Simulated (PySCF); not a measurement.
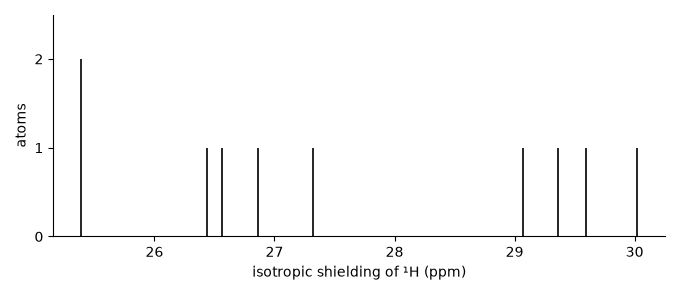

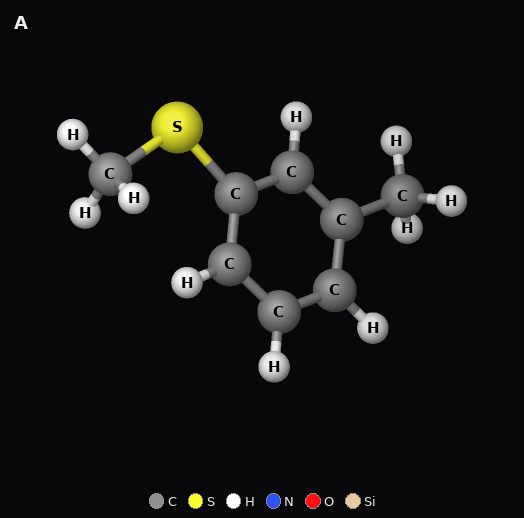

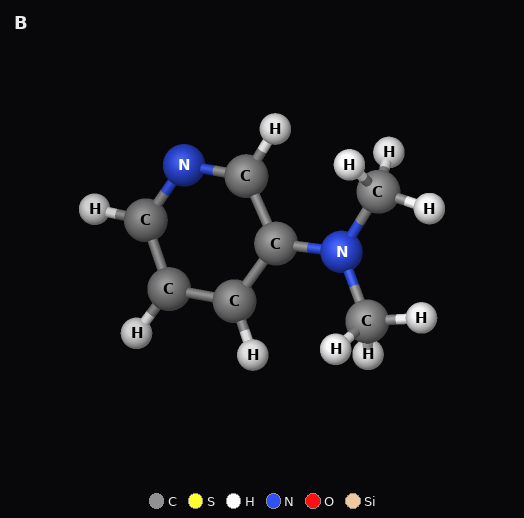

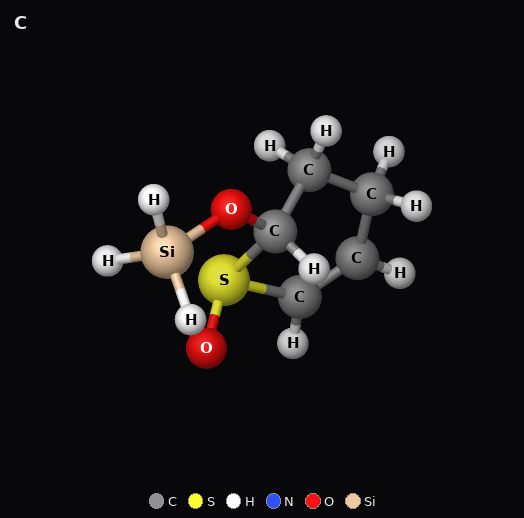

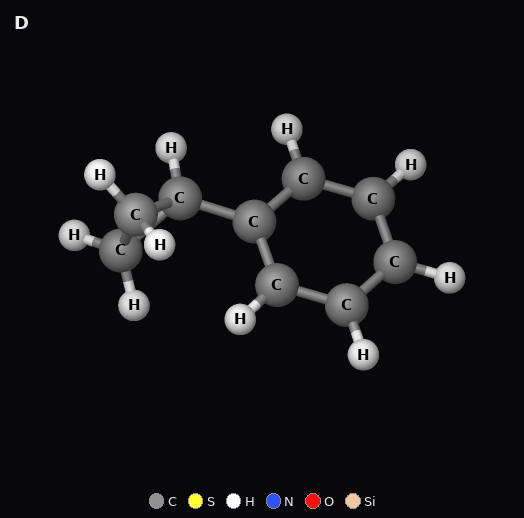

The sticks are computed shieldings of one of the molecules, for one fixed geometry (GFN2-xTB) with near-equal lines merged to their mean. Low shielding means a high chemical shift. Method: GIAO PBE0/pcSseg-1 NMR shielding, non-relativistic, gas phase (PySCF 2.14.0).

### Which molecule gives this pattern?

C, `O=[S@@]1C=CCC[C@H]1O[SiH3]`. Its 10 H atoms give lines at 25.39 (2 atoms), 26.44, 26.57, 26.86, 27.32, 29.07, 29.36, 29.60, 30.02 ppm.

The geometry is semi-empirical. Around Si such bond lengths and angles can be off by a tenth of an ångström or more and by several degrees, and values that hang on the shape move with them.

Time and hardware: 4 timed runs behind this (PBE0/pcSseg-1 NMR shielding; inputs of 19 atoms) took 35 to 64 s of wall time each, on one thread (processor not recorded).
